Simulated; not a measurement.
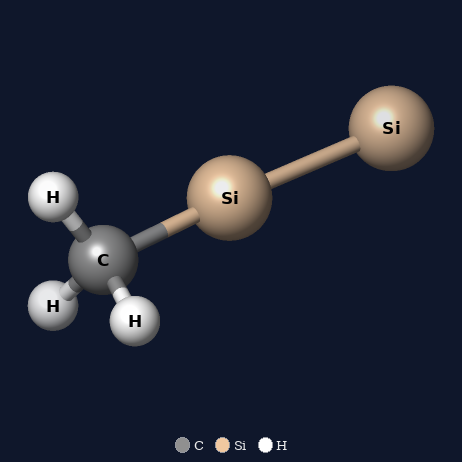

State: charge +1, singlet. Computed geometry: PBE0-D4/def2-TZVP optimisation. No frequency run is at hand to confirm it as a minimum. Level of theory: RKS PBE0-D4/def2-TZVPP.

Q: Estimate the HOMO energy (Kohn–Sham orbital).

A: −11.24 eV.

Q: Give the HOMO–LUMO gap at this level.

A: 1.37 eV.

Cost: the PBE0-D4/def2-TZVPP run behind this (6 atoms in its input) took 7 s of wall time on 2 threads of Arm Neoverse V2. The host was shared with other jobs. The program was a development build.
